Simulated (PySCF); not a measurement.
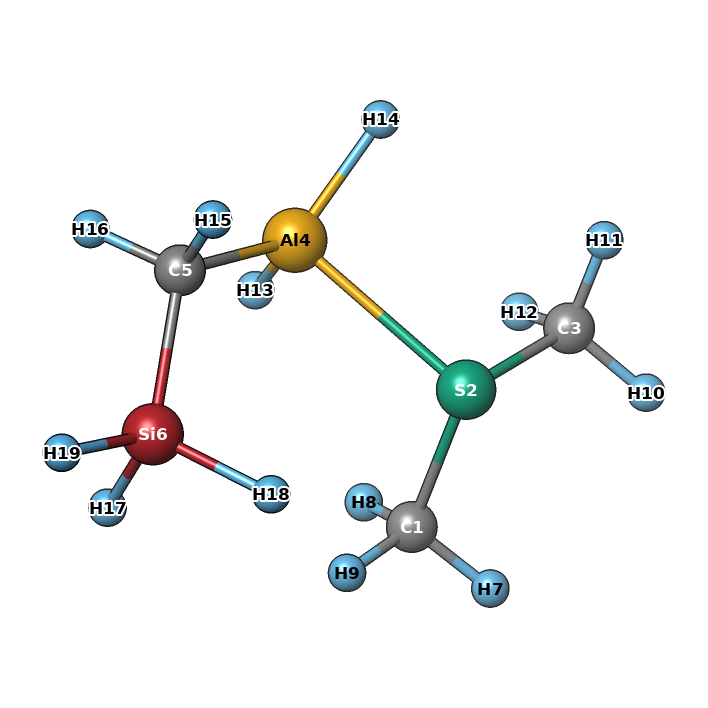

The computed structure is the end point of a PBE0-D3(BJ)/def2-SVP optimisation. No frequency run is at hand to confirm it as a minimum. Properties computed with B3LYP/pcJ-1 indirect spin-spin coupling, non-relativistic, gas phase (PySCF 2.14.0). Isotopes: 27Al, 13C, 1H, 33S, 29Si.

Give the spin–spin coupling constants of these pairs, with the number of bonds between them: C5/Si6, Si6/H17, Si6/H19, Si6/H18, Al4/Si6, Si6/H15, Si6/H16, S2/Si6, Si6/H14.

| pair | bonds apart | J (Hz) |
| --- | --- | --- |
| C5, Si6 | 1 | −44.3 |
| Si6, H17 | 1 | −195.7 |
| Si6, H19 | 1 | −209.5 |
| Si6, H18 | 1 | −187.4 |
| Al4, Si6 | 2 | 4.5 |
| Si6, H15 | 2 | 8.5 |
| Si6, H16 | 2 | 9.9 |
| S2, Si6 | 3 | −1.8 |
| Si6, H14 | 3 | −8.5 |

Run time: the B3LYP/pcJ-1 indirect spin-spin coupling run behind this (19 atoms in its input) took 2 min of wall time on one thread of Arm Neoverse V2, with a peak memory of 1.3 GiB. The host was shared with other jobs, which can slow a run.
